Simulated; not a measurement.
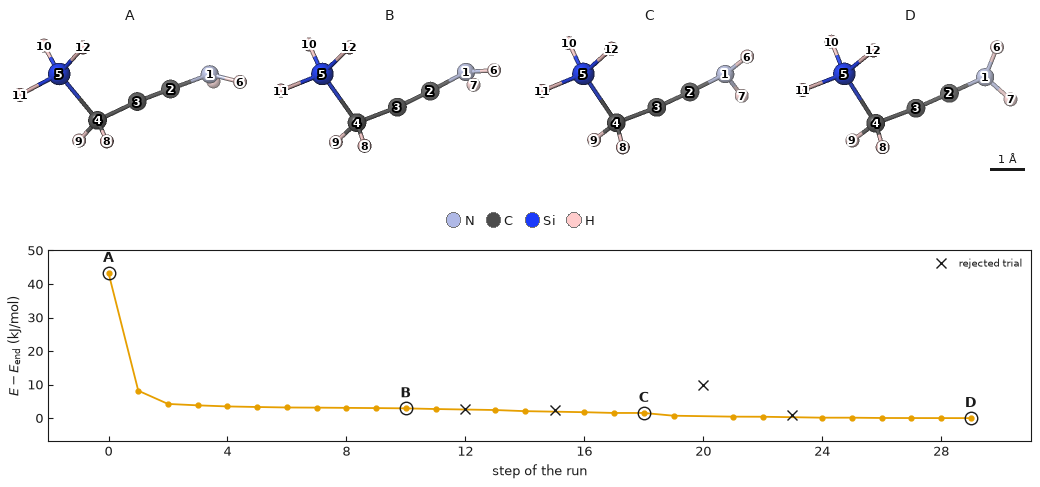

Frames of a relaxation of C₃H₇NSi (coarse preliminary run), marked on the history of the run. Style: ball-and-stick. Shown at a tilt.

The start comes from a force field.

Method: RKS PBE-D4/def2-SVP. (force threshold 0.03 eV/Å; at most 200 steps)

### Describe the path.

The atom that moves furthest after the best rigid fit is H6 (1.28 Å). By element the largest moves are H 1.28 Å, C 0.24 Å, N 0.20 Å, Si 0.16 Å. Among the contacts that change: C4–H9 1.031 → 1.114 Å, N1–C2 1.429 → 1.353 Å, Si5–H10 1.446 → 1.503 Å, C2–C3 1.199 → 1.229 Å. Bond angles that change, for instance: C3–C4–H8 109.0° → 112.7°, C2–N1–H7 118.9° → 115.4°, H6–N1–H7 107.8° → 111.3°. After 25 accepted moves (29 points after the start) the energy has fallen by 43.3 kJ/mol. The largest force component goes from 5.4 to 0.02 eV/Å. The line search rejected the trial steps at points 12, 15, 20, 23 of the run, counted from 0. From step 0 to 10: H6 moves most (0.41 Å), energy −40.4 kJ/mol. From step 10 to 18: H atoms move most (0.47 Å), energy −1.37 kJ/mol. From step 18 to 29: H atoms move most (0.50 Å), energy −1.54 kJ/mol.

| step | E − E(0), kJ/mol | largest force component, eV/Å | note |
| --- | --- | --- | --- |
| 0 | 0.00 | 5.3634 |  |
| 1 | -35.09 | 1.0768 |  |
| 2 | -39.04 | 0.2199 |  |
| 3 | -39.46 | 0.0897 |  |
| 4 | -39.79 | 0.1052 |  |
| 5 | -39.95 | 0.0767 |  |
| 6 | -40.10 | 0.0658 |  |
| 7 | -40.14 | 0.0491 |  |
| 8 | -40.21 | 0.0854 |  |
| 9 | -40.28 | 0.1582 |  |
| 10 | -40.36 | 0.2298 |  |
| 11 | -40.56 | 0.2663 |  |
| 12 | -40.49 | 0.1822 | rejected |
| 13 | -40.86 | 0.0429 |  |
| 14 | -41.19 | 0.0410 |  |
| 15 | -40.83 | 0.5087 | rejected |
| 16 | -41.51 | 0.0343 |  |
| 17 | -41.73 | 0.1343 |  |
| 18 | -41.73 | 0.4030 |  |
| 19 | -42.55 | 0.3414 |  |
| 20 | -33.51 | 2.9437 | rejected |
| 21 | -42.83 | 0.0308 |  |
| 22 | -42.86 | 0.2371 |  |
| 23 | -42.41 | 0.6359 | rejected |
| 24 | -43.14 | 0.0851 |  |
| 25 | -43.14 | 0.0500 |  |
| 26 | -43.23 | 0.0335 |  |
| 27 | -43.25 | 0.0344 |  |
| 28 | -43.26 | 0.0449 |  |
| 29 | -43.27 | 0.0202 |  |

The run behind this (12 atoms in its input) took 27 s of wall time on 4 threads of AMD EPYC 7B13. Launch command: `dft run in.yaml --threads 4 --pin off --events-out ev --progress --plain --max-ram 10444MiB`. The host was shared, and the program was a development build.
